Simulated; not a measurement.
# PbF2: what a guessed cell relaxes into

The task: take a trial cell of PbF2 to zero force and stress.

Computed with an electronic-structure code (DFT PBE, scalar-relativistic, plane waves, PAW, unless a step's input says otherwise).

**1. The system as given**

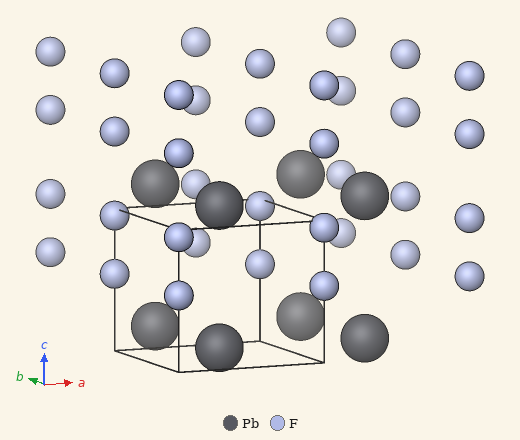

The starting structure, seen slightly off an axis (lead dark grey, fluorine light blue). 2×2×2 cells are drawn. Atoms on the faces are drawn again on the opposite ones.

As a file:

```cif
data_structure
_symmetry_space_group_name_H-M 'P4mm'
_symmetry_Int_Tables_number 99
_cell_length_a 3.9192
_cell_length_b 3.9192
_cell_length_c 3.5486
_cell_angle_alpha 90.000
_cell_angle_beta 90.000
_cell_angle_gamma 90.000
_cell_volume 54.51
loop_
_atom_site_label
_atom_site_type_symbol
_atom_site_symmetry_multiplicity
_atom_site_Wyckoff_symbol
_atom_site_fract_x
_atom_site_fract_y
_atom_site_fract_z
_atom_site_occupancy
Pb1 Pb 1 b 0.50000 0.50000 0.06332 1
F1 F 1 a 0.00000 0.00000 0.54047 1
F2 F 1 a 0.00000 0.00000 0.94994 1
```

Recipe of the guess: random cell by space group and Wyckoff sites (P4mm, No. 99). The dimensions are guesses.

**2. A first look at the guess**

input.yaml reads:

```yaml
crystal:
  lattice:
    - [3.91924598, 0.0, 0.0]
    - [0.0, 3.91924598, 0.0]
    - [0.0, 0.0, 3.54860615]
  atoms:
    - { symbol: Pb, position: [0.5, 0.5, 0.06332124] }
    - { symbol: F, position: [0.0, 0.0, 0.54046676] }
    - { symbol: F, position: [0.0, 0.0, 0.94993683] }
basis:
  ecutwfc: 420
kpoints:
  mp_grid: { grid: [4, 4, 6] }
hamiltonian:
  xc: pbe
scf:
  occupations: { method: gaussian, width: 0.1 }
  lower_state_search: "off"
output:
  forces: true
  stress: true
  eigenvalues: true
```

Launch:

```bash
$ dft run input.yaml --threads 1 --pin off --max-ram 2560MiB --backend cpu --events-out ev --progress --plain --runs-dir out
```

What it wrote, cut to the lines that bear on the results:

```text
[...]
SCF converged after 7 iterations
Free energy (F): -13517.675876 eV
[...]
E sigma→0 (E₀):  -13517.672037 eV
Entropy (-TS):   -0.007679 eV (-2.560 meV/atom)
Fermi energy:    7.737648 eV
[...]
--- Forces (eV/Å), atoms counted from 1 ---
  atom   1  Pb    -0.00000000     0.00000000     0.39753467
  atom   2  F      0.00000000     0.00000000   -11.59938488
  atom   3  F     -0.00000000     0.00000000    11.20195217
[...]
--- Stress (GPa, compression-positive) ---
       -0.998216       0.000000      -0.000000
        0.000000      -0.998216       0.000000
       -0.000000       0.000000      54.037450
  P = ⅓ Tr σ = 17.3470 GPa (173.470 kbar)
--- Band table (eV; the first three rows and the last of 24) ---
  k-point 0: bands = ["-19.8706", "-13.8550", "-10.1736", "-10.0699", "-10.0592", "-9.9407", "-9.9407", "-2.9884", "-1.4059", "0.0667", "0.0667", "4.1460", "4.1460", "9.4954", "10.9436", "10.9436", "11.9307", "13.4716"]
[...]
```

Wall time 1.1 s (1 thread of Intel Xeon 6975P-C (Granite Rapids), shared host); peak memory 0.37 GiB.

Read-out: pressure 17.3 GPa, largest force 11.60 eV/Å, gap on this mesh none (metal). A cheap, loose relaxation comes first.

**3. Rough relaxation on the coarse mesh**

input.yaml, as its differences from that of step 2:

```diff
@@ -22 +22,6 @@
   eigenvalues: true
+relax:
+  adjacent_minimum: "off"
+  f_tol: 0.04
+  max_steps: 70
+  cell: { stress_tol: 0.4 }
```

Launch:

```bash
$ dft run input.yaml --threads 1 --pin off --max-ram 2560MiB --backend cpu --events-out ev --progress --plain --runs-dir out
```

What it wrote:

```text
Warning: RAYON_NUM_THREADS=1 ignored (pool sized by the plan → 1); use --threads N
Engine: dft, x86_64-unknown-linux-gnu
Pseudopotentials: kind: paw
Pseudopotential: Pb, paw, valence charge 14, recommended cutoff 420 eV (normal), Pb.paw
Pseudopotential: F, paw, valence charge 7, recommended cutoff 420 eV (normal), F.paw
Functional definition: PBE
  parameter kappa = 0.804
  parameter beta = 0.06672455060314922
  exchange = pbe_x(kappa = kappa, mu = beta*pi^2/3)
  correlation = pbe_c(beta = beta)
Crystal: 3 atoms, lattice volume = 54.508 Å³
Basis set: ecut = 420 eV, 1059 PW (Γ), exchange–correlation on 54×54×48 points (8 copies of the dense FFT grid, shifted against one another)
Bands: 18, of which v1, the nominal top of the filled ones, is band 14 counted from 1 (13 counted from 0)
Symmetry: 8 space group operations
Space group: P4mm (ITA 99), of the structure as read, at distance tolerance 3.8e-5 Å
k-points: 24 of 96 (time reversal used)
Non-local potential: Pb, projectors of the file, l = 0: 2, l = 1: 2, l = 2: 2, l = 3: 2
Non-local potential: F, projectors of the file, l = 0: 2, l = 1: 2, l = 2: 1
PAW form: soft (Blöchl's): semilocal exchange-correlation on the pseudo side does not see the compensation charge
PAW one-centre angular grid: Pb, 590 points (default); XC on 64 Gauss nodes
PAW one-centre angular grid: F, 110 points (default); XC on 64 Gauss nodes
Initial density: superposition of atomic densities (neutral atoms: chi_scale 0, normalization atom), corrected by the library's trained network
Initial wavefunctions: pseudopotential atomic-orbital guess
Functional: x = pbe(κ = 0.804, μ = 0.2195149727645171), c = pbe(β = 0.06672455060314922)
SCF iter   1: F=—  HF=-13517.679378 eV  |F-HF|=—  |Δ(HF+E_count)|=         —  Δρ=6.50e-3  dr2=1.79e-2  ethr=1.77e-3  ⟨swp⟩=5.9  Hψ=2020  notcnv=0
preconditioner: auto → LDOS  [insulator: Δε(μ)=0.195 eV  Ē_g=15.168 eV  σ=0.100 eV  W_gap=0.63  n_scr=18 (ndim 8)  ℏωp=25.6 eV  f_vac=0.014  D(μ)=1.46/eV (n_scr^D=6)  ε∞_Penn≈3.9  β→1.0]
SCF iter   2: F=—  HF=-13517.676827 eV  |F-HF|=—  |Δ(HF+E_count)|=   2.55e-3  Δρ=3.23e-3  dr2=4.45e-3  ethr=6.38e-5  ⟨swp⟩=2.0  Hψ=818  notcnv=0
SCF iter   3: F=—  HF=-13517.676175 eV  |F-HF|=—  |Δ(HF+E_count)|=   6.53e-4  Δρ=5.20e-4  dr2=2.14e-4  ethr=1.59e-5  ⟨swp⟩=2.0  Hψ=583  notcnv=0
SCF iter   4: F=—  HF=-13517.676169 eV  |F-HF|=—  |Δ(HF+E_count)|=   5.57e-6  Δρ=2.96e-4  dr2=5.53e-5  ethr=7.64e-7  ⟨swp⟩=2.1  Hψ=701  notcnv=0
SCF iter   5: F=—  HF=-13517.675878 eV  |F-HF|=—  |Δ(HF+E_count)|=   2.91e-4  Δρ=1.18e-4  dr2=7.70e-6  ethr=1.97e-7  ⟨swp⟩=2.0  Hψ=682  notcnv=0
SCF iter   6: F=—  HF=-13517.675876 eV  |F-HF|=—  |Δ(HF+E_count)|=   1.44e-6  Δρ=2.81e-5  dr2=3.85e-7  ethr=2.75e-8  ⟨swp⟩=2.0  Hψ=620  notcnv=0
SCF iter   7: F=-13517.675876 eV  HF=-13517.675876 eV  |F-HF|=4.46e-10  |Δ(HF+E_count)|=   2.36e-7  Δρ=6.66e-6  dr2=2.04e-8  ethr=3.57e-10  ⟨swp⟩=6.3  Hψ=1991  notcnv=0
SCF 1 converged in 7 iterations: F = -13517.675876 eV  dr2 = 2.04e-8
relax step   1: F+E_penalty+E_count = -13517.67587646 eV  Δ(F+E_penalty+E_count) = +0.000e0 eV  max|allowed force component| = 1.160e1 eV/Å  Δτ_max = 0.0000 Å  P = +17.347 GPa  Ω = 54.508 Å³  (7 SCF iters, dr2 threshold 1.00e-7 eV, accepted)
[... from here on, the SCF cycles and remarks between the steps are left out ...]
relax step   2: F+E_penalty+E_count = -13519.48278843 eV  Δ(F+E_penalty+E_count) = -1.807e0 eV  max|allowed force component| = 5.196e0 eV/Å  Δτ_max = 0.1220 Å  P = +6.466 GPa  Ω = 56.455 Å³  energy of the carried Pulay correction = -5.581e-3 eV  (11 SCF iters, dr2 threshold 3.00e-7 eV, accepted)
relax step   3: F+E_penalty+E_count = -13520.58931171 eV  Δ(F+E_penalty+E_count) = -1.107e0 eV  max|allowed force component| = 1.697e0 eV/Å  Δτ_max = 0.0807 Å  P = +3.288 GPa  Ω = 55.257 Å³  energy of the carried Pulay correction = -2.170e-3 eV  (8 SCF iters, dr2 threshold 3.00e-7 eV, accepted)
relax step   4: F+E_penalty+E_count = -13521.30324876 eV  Δ(F+E_penalty+E_count) = -7.139e-1 eV  max|allowed force component| = 4.583e-1 eV/Å  Δτ_max = 0.0486 Å  P = +1.854 GPa  Ω = 54.175 Å³  energy of the carried Pulay correction = +9.746e-4 eV  (9 SCF iters, dr2 threshold 3.00e-7 eV, accepted)
relax step   5: F+E_penalty+E_count = -13521.97357573 eV  Δ(F+E_penalty+E_count) = -6.703e-1 eV  max|allowed force component| = 6.492e-1 eV/Å  Δτ_max = 0.0788 Å  P = +0.845 GPa  Ω = 52.654 Å³  energy of the carried Pulay correction = +5.506e-3 eV  (8 SCF iters, dr2 threshold 3.00e-7 eV, accepted)
relax step   6: F+E_penalty+E_count = -13522.49494491 eV  Δ(F+E_penalty+E_count) = -5.214e-1 eV  max|allowed force component| = 4.491e-1 eV/Å  Δτ_max = 0.1354 Å  P = +0.632 GPa  Ω = 50.450 Å³  energy of the carried Pulay correction = +1.230e-2 eV  (8 SCF iters, dr2 threshold 3.00e-7 eV, accepted)
relax step   7: F+E_penalty+E_count = -13522.54622743 eV  Δ(F+E_penalty+E_count) = -5.128e-2 eV  max|allowed force component| = 1.795e-1 eV/Å  Δτ_max = 0.0134 Å  P = -4.564 GPa  Ω = 51.200 Å³  energy of the carried Pulay correction = +9.957e-3 eV  (7 SCF iters, dr2 threshold 3.00e-7 eV, accepted)
relax step   8: F+E_penalty+E_count = -13522.52336881 eV  Δ(F+E_penalty+E_count) = +2.286e-2 eV  max|allowed force component| = 5.920e-1 eV/Å  Δτ_max = 0.0347 Å  P = +6.427 GPa  Ω = 46.829 Å³  energy of the carried Pulay correction = +2.411e-2 eV  (7 SCF iters, dr2 threshold 3.00e-7 eV, rejected (line search))
relax step   9: F+E_penalty+E_count = -13522.58115473 eV  Δ(F+E_penalty+E_count) = -3.493e-2 eV  max|allowed force component| = 1.231e-1 eV/Å  Δτ_max = 0.0230 Å  P = -0.741 GPa  Ω = 49.728 Å³  energy of the carried Pulay correction = +1.459e-2 eV  (9 SCF iters, accepted)
relax step  10: F+E_penalty+E_count = -13522.58444768 eV  Δ(F+E_penalty+E_count) = -3.293e-3 eV  max|allowed force component| = 4.829e-2 eV/Å  Δτ_max = 0.0060 Å  P = -0.039 GPa  Ω = 49.347 Å³  energy of the carried Pulay correction = +1.581e-2 eV  (6 SCF iters, dr2 threshold 3.00e-7 eV, accepted)
relax step  11: F+E_penalty+E_count = -13522.58480291 eV  Δ(F+E_penalty+E_count) = -3.552e-4 eV  max|allowed force component| = 1.675e-3 eV/Å  Δτ_max = 0.0027 Å  P = +0.012 GPa  Ω = 49.291 Å³  energy of the carried Pulay correction = +1.599e-2 eV  (6 SCF iters, dr2 threshold 1.46e-7 eV, accepted)
relax step  12: F+E_penalty+E_count = -13523.02721313 eV  Δ(F+E_penalty+E_count) = -4.424e-1 eV  max|allowed force component| = 9.457e-2 eV/Å  Δτ_max = 0.0000 Å  P = +7.794 GPa  Ω = 49.291 Å³  stress off target by 2.14e1 GPa  SCF on the basis re-selected at this cell (its energy is not comparable with the rows above)  (9 SCF iters)
relax step  13: F+E_penalty+E_count = -13523.23015528 eV  Δ(F+E_penalty+E_count) = -2.029e-1 eV  max|allowed force component| = 4.251e-2 eV/Å  Δτ_max = 0.0131 Å  P = +5.283 GPa  Ω = 50.911 Å³  energy of the carried Pulay correction = -5.395e-3 eV  (6 SCF iters, dr2 threshold 3.00e-7 eV, accepted)
relax step  14: F+E_penalty+E_count = -13523.34853187 eV  Δ(F+E_penalty+E_count) = -1.184e-1 eV  max|allowed force component| = 4.754e-2 eV/Å  Δτ_max = 0.0125 Å  P = +3.078 GPa  Ω = 52.562 Å³  energy of the carried Pulay correction = -1.074e-2 eV  (7 SCF iters, dr2 threshold 3.00e-7 eV, accepted)
relax step  15: F+E_penalty+E_count = -13523.39738851 eV  Δ(F+E_penalty+E_count) = -4.886e-2 eV  max|allowed force component| = 7.196e-2 eV/Å  Δτ_max = 0.0112 Å  P = +0.502 GPa  Ω = 54.464 Å³  energy of the carried Pulay correction = -1.659e-2 eV  (7 SCF iters, dr2 threshold 3.00e-7 eV, accepted)
relax step  16: F+E_penalty+E_count = -13523.39893499 eV  Δ(F+E_penalty+E_count) = -1.546e-3 eV  max|allowed force component| = 9.096e-2 eV/Å  Δτ_max = 0.0213 Å  P = -0.150 GPa  Ω = 55.470 Å³  energy of the carried Pulay correction = -1.964e-2 eV  (7 SCF iters, dr2 threshold 3.00e-7 eV, accepted)
relax step  17: F+E_penalty+E_count = -13523.40143870 eV  Δ(F+E_penalty+E_count) = -2.504e-3 eV  max|allowed force component| = 1.402e-2 eV/Å  Δτ_max = 0.0096 Å  P = +0.255 GPa  Ω = 54.953 Å³  energy of the carried Pulay correction = -1.822e-2 eV  (6 SCF iters, dr2 threshold 3.00e-7 eV, accepted)
relax step  18: F+E_penalty+E_count = -13523.48731036 eV  Δ(F+E_penalty+E_count) = -8.587e-2 eV  max|allowed force component| = 2.187e-2 eV/Å  Δτ_max = 0.0000 Å  P = +2.400 GPa  Ω = 54.953 Å³  stress off target by 4.68e0 GPa  SCF on the basis re-selected at this cell (its energy is not comparable with the rows above)  (8 SCF iters)
relax step  19: F+E_penalty+E_count = -13523.51967589 eV  Δ(F+E_penalty+E_count) = -3.237e-2 eV  max|allowed force component| = 2.442e-2 eV/Å  Δτ_max = 0.0189 Å  P = +1.081 GPa  Ω = 57.051 Å³  energy of the carried Pulay correction = -7.508e-3 eV  (7 SCF iters, dr2 threshold 3.00e-7 eV, accepted)
relax step  20: F+E_penalty+E_count = -13523.52840178 eV  Δ(F+E_penalty+E_count) = -8.726e-3 eV  max|allowed force component| = 1.443e-2 eV/Å  Δτ_max = 0.0257 Å  P = +0.471 GPa  Ω = 59.048 Å³  energy of the carried Pulay correction = -1.713e-2 eV  (7 SCF iters, dr2 threshold 3.00e-7 eV, accepted)
relax step  21: F+E_penalty+E_count = -13523.52510336 eV  Δ(F+E_penalty+E_count) = +3.298e-3 eV  max|allowed force component| = 1.087e-3 eV/Å  Δτ_max = 0.0078 Å  P = +0.036 GPa  Ω = 59.901 Å³  energy of the carried Pulay correction = -2.205e-2 eV  (6 SCF iters, dr2 threshold 3.00e-7 eV, accepted)
relax step  22: F+E_penalty+E_count = -13523.56026915 eV  Δ(F+E_penalty+E_count) = -3.517e-2 eV  max|allowed force component| = 5.805e-3 eV/Å  Δτ_max = 0.0000 Å  P = +0.470 GPa  Ω = 59.901 Å³  stress off target by 1.32e0 GPa  SCF on the basis re-selected at this cell (its energy is not comparable with the rows above)  (7 SCF iters)
relax step  23: F+E_penalty+E_count = -13523.56420435 eV  Δ(F+E_penalty+E_count) = -3.935e-3 eV  max|allowed force component| = 2.029e-3 eV/Å  Δτ_max = 0.0173 Å  P = +0.205 GPa  Ω = 61.391 Å³  energy of the carried Pulay correction = -4.707e-3 eV  (7 SCF iters, dr2 threshold 3.00e-7 eV, accepted)
relax step  24: F+E_penalty+E_count = -13523.55917750 eV  Δ(F+E_penalty+E_count) = +5.027e-3 eV  max|allowed force component| = 3.202e-3 eV/Å  Δτ_max = 0.0230 Å  P = -0.067 GPa  Ω = 63.334 Å³  energy of the carried Pulay correction = -1.240e-2 eV  (6 SCF iters, dr2 threshold 3.00e-7 eV, accepted)
relax step  25: F+E_penalty+E_count = -13523.57760225 eV  Δ(F+E_penalty+E_count) = -1.842e-2 eV  max|allowed force component| = 7.208e-3 eV/Å  Δτ_max = 0.0000 Å  P = +0.153 GPa  Ω = 63.334 Å³  stress off target by 5.08e-1 GPa  SCF on the basis re-selected at this cell (its energy is not comparable with the rows above)  (7 SCF iters)
relax step  26: F+E_penalty+E_count = -13523.57697592 eV  Δ(F+E_penalty+E_count) = +6.263e-4 eV  max|allowed force component| = 1.104e-2 eV/Å  Δτ_max = 0.0111 Å  P = +0.091 GPa  Ω = 64.345 Å³  energy of the carried Pulay correction = -2.918e-3 eV  (6 SCF iters, dr2 threshold 3.00e-7 eV, accepted)
relax step  27: F+E_penalty+E_count = -13523.57276669 eV  Δ(F+E_penalty+E_count) = +4.209e-3 eV  max|allowed force component| = 4.677e-2 eV/Å  Δτ_max = 0.0166 Å  P = -0.020 GPa  Ω = 65.674 Å³  energy of the carried Pulay correction = -7.259e-3 eV  (8 SCF iters, accepted)
relax step  28: F+E_penalty+E_count = -13523.57440284 eV  Δ(F+E_penalty+E_count) = -1.636e-3 eV  max|allowed force component| = 4.460e-4 eV/Å  Δτ_max = 0.0056 Å  P = -0.002 GPa  Ω = 65.315 Å³  energy of the carried Pulay correction = -6.046e-3 eV  (5 SCF iters, dr2 threshold 1.37e-7 eV, accepted)
relax step  29: F+E_penalty+E_count = -13523.58183983 eV  Δ(F+E_penalty+E_count) = -7.437e-3 eV  max|allowed force component| = 1.461e-3 eV/Å  Δτ_max = 0.0000 Å  P = +0.080 GPa  Ω = 65.315 Å³  stress off target by 2.57e-1 GPa  SCF on the basis re-selected at this cell (its energy is not comparable with the rows above)  (7 SCF iters)
basis re-selected at this cell: Δ(F+E_penalty+E_count) = -7.437e-3 eV, ΔP = +0.082 GPa vs the last step (what re-selecting the basis moved, of the pressure what is left beyond the Pulay correction that the steps carried, after the strain that the cell walked since its last selection, with what the two solves' SCF thresholds leave and, on support functions, any second-order correction that the steps lacked; it is no measure of the basis error at this ecutwfc). The dense FFT grid was sized anew with the basis: this SCF ran on 24×24×45 points, the steps before it on 24×24×40, so part of this shift can come from that change (see relax.cell in the input reference). This SCF's stress stands 2.57e-1 GPa from its target on what of the cell is left free (relax.cell.stress_tol is 4.00e-1 GPa) and its largest allowed force component is 1.46e-3 eV/Å (relax.f_tol is 4.00e-2 eV/Å): within both
SCF converged after 7 iterations
Free energy (F): -13523.581840 eV
Harris-Foulkes:  -13523.581840 eV  (|F-HF|=2.27e-10)
Internal energy: -13523.581840 eV  (E = F + TS)
E sigma→0 (E₀):  -13523.581840 eV
Fermi energy:    3.751428 eV
--- Per-component energies (eV) ---
  E_band       = -204.256338
  E_kinetic    = 696.751018
  E_local      = -3151.182247  (includes V_loc(G=0)·N_el)
  E_nonlocal   = 496.819074
  E_hartree    = 1274.813911
  E_xc         = -381.046642
  E_vxc        = -337.413317  (∫ρ·V_xc dr)
  E_paw        = -10801.795527  (= ΣΔE_a)
  E_vpaw       = -458.862968  (= ΣTr[D̂ρ^β])
  E_aug_tail   = 0.004152  (compensation charges beyond the density's cutoff)
  E_ewald      = -1657.945579
  E_smearing   = -0.000000  (= −TS)
  E_closure    = 0.000000  (closes the sum)
  Σ components = -13523.581840   (vs F -13523.581840, Δ=0.00e0)
--- Forces (eV/Å), atoms counted from 1 ---
  atom   1  Pb    -0.00000000    -0.00000000     0.00034673
  atom   2  F      0.00000000     0.00000000     0.00110937
  atom   3  F      0.00000000    -0.00000000    -0.00146380
  max |Σ_I F_I| component: 7.70e-6 eV/Å
--- Stress (GPa, compression-positive) ---
       -0.008487       0.000000       0.000000
        0.000000      -0.008487      -0.000000
        0.000000      -0.000000       0.257361
  P = ⅓ Tr σ = 0.0801 GPa (0.801 kbar)
--- Band table (eV; the first three rows and the last of 24) ---
  k-point 0: bands = ["-18.4520", "-17.9714", "-13.2957", "-13.0421", "-12.8405", "-12.8405", "-12.7612", "-4.8090", "0.0944", "0.0944", "0.6085", "0.7950", "0.7950", "1.4268", "5.8060", "10.2070", "12.0043", "12.0043"]
  k-point 1: bands = ["-18.4494", "-17.9744", "-13.2957", "-13.0419", "-12.8405", "-12.8405", "-12.7611", "-4.8067", "0.0980", "0.0980", "0.6560", "0.7909", "0.7909", "1.3803", "5.6780", "10.5896", "12.0050", "12.0050"]
  k-point 2: bands = ["-18.4440", "-17.9806", "-13.2957", "-13.0414", "-12.8405", "-12.8405", "-12.7611", "-4.8021", "0.1051", "0.1051", "0.7793", "0.7828", "0.7828", "1.2599", "5.4531", "11.5163", "12.0065", "12.0065"]
  k-point 23: bands = ["-18.2692", "-17.8377", "-12.9847", "-12.9847", "-12.8588", "-12.8100", "-12.6662", "-1.4652", "-1.3644", "-1.3644", "0.1685", "0.2167", "0.2167", "1.4076", "6.9314", "6.9314", "7.7039", "15.2164"]
--- Relaxed structure (24 steps of the walk, 23 accepted, 5 SCFs on fresh bases) ---
  F+E_penalty+E_count = -13523.58183983 eV   max|allowed force component| = 1.461e-3 eV/Å   (the final SCF, on the basis selected at the relaxed cell)
  cell:  # Å, volume = 65.3152 Å³
    - [3.289988277604155, 1.4930808406239631e-33, -2.1276401978891472e-33]
    - [-9.95387227082642e-35, 3.289988277604155, 0.0]
    - [-1.926431035394376e-33, 0.0, 6.034278487541041]
  atoms:
    - { symbol: Pb, position: [0.5, 0.5, 0.18456833819186] }
    - { symbol: F, position: [-1.0629153195559568e-33, 1.6472184286297693e-83, 0.39128285845666927] }
    - { symbol: F, position: [1.7918300390588137e-33, 0.0, 0.9778736333514708] }
```

Wall time 43 s (1 thread of Intel Xeon 6975P-C (Granite Rapids), shared host); peak memory 0.4 GiB.

The steps of the relaxation:

| step | E - E(step 1) (eV/cell) | largest force component (eV/Å) | pressure (GPa) | volume (Å³) |
| --- | --- | --- | --- | --- |
| 1 | 0.0000 | 11.5994 | 17.35 | 54.51 |
| 2 | -1.8069 | 5.1958 | 6.47 | 56.45 |
| 3 | -2.9134 | 1.6970 | 3.29 | 55.26 |
| 4 | -3.6274 | 0.4583 | 1.85 | 54.18 |
| 5 | -4.2977 | 0.6492 | 0.85 | 52.65 |
| 6 | -4.8191 | 0.4491 | 0.63 | 50.45 |
| 7 | -4.8704 | 0.1795 | -4.56 | 51.20 |
| 8 | -4.8475 | 0.5920 | 6.43 | 46.83 |
| 9 | -4.9053 | 0.1231 | -0.74 | 49.73 |
| 10 | -4.9086 | 0.0483 | -0.04 | 49.35 |
| 11 | -4.9089 | 0.0017 | 0.01 | 49.29 |
| 12 | -5.3513 | 0.0946 | 7.79 | 49.29 |
| 13 | -5.5543 | 0.0425 | 5.28 | 50.91 |
| 14 | -5.6727 | 0.0475 | 3.08 | 52.56 |
| 15 | -5.7215 | 0.0720 | 0.50 | 54.46 |
| 16 | -5.7231 | 0.0910 | -0.15 | 55.47 |
| 17 | -5.7256 | 0.0140 | 0.25 | 54.95 |
| 18 | -5.8114 | 0.0219 | 2.40 | 54.95 |
| 19 | -5.8438 | 0.0244 | 1.08 | 57.05 |
| 20 | -5.8525 | 0.0144 | 0.47 | 59.05 |
| 21 | -5.8492 | 0.0011 | 0.04 | 59.90 |
| 22 | -5.8844 | 0.0058 | 0.47 | 59.90 |
| 23 | -5.8883 | 0.0020 | 0.21 | 61.39 |
| 24 | -5.8833 | 0.0032 | -0.07 | 63.33 |
| 25 | -5.9017 | 0.0072 | 0.15 | 63.33 |
| 26 | -5.9011 | 0.0110 | 0.09 | 64.35 |
| 27 | -5.8969 | 0.0468 | -0.02 | 65.67 |
| 28 | -5.8985 | 0.0004 | 0.00 | 65.32 |
| 29 | -5.9060 | 0.0015 | 0.08 | 65.32 |

Step 1 is the start. Steps 12, 18, 22, 25, 29 each repeat the geometry before them on a plane-wave basis chosen anew, so the energy can jump there without any move. Step 8 was tried and not accepted. The walk judges its steps with a correction for the finite basis (Pulay term) that this column leaves out, so accepted steps can climb here and lower ones be refused.

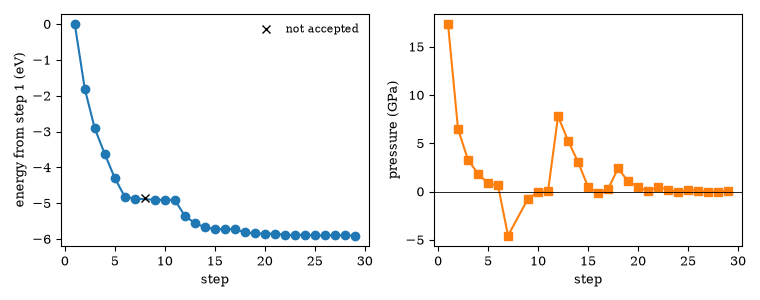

Energy and pressure along the relaxation.

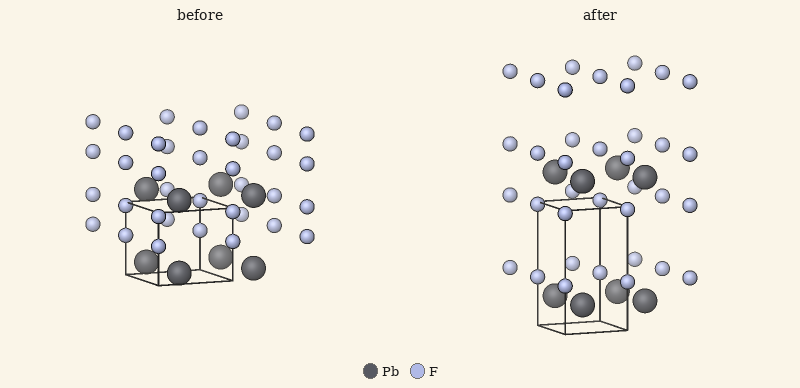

The structure before (left) and after (right) the relaxation, drawn at the same scale.

|  | before | after | change |
| --- | --- | --- | --- |
| a (Å) | 3.919 | 3.290 | -16.1 % |
| b (Å) | 3.919 | 3.290 | -16.1 % |
| c (Å) | 3.549 | 6.034 | +70.0 % |
| volume (Å³/atom) | 18.17 | 21.77 | +19.8 % |
| shortest distance (Å) | 1.453 | 2.495 | +71.7 % |
| space group (0.01 Å) | P4mm | P4/mmm | changed |

The end holds layers, chains or molecules that no bond joins, and this functional has no dispersion term, so the space between them comes out too large.

(Continued in part 2 of 4.)
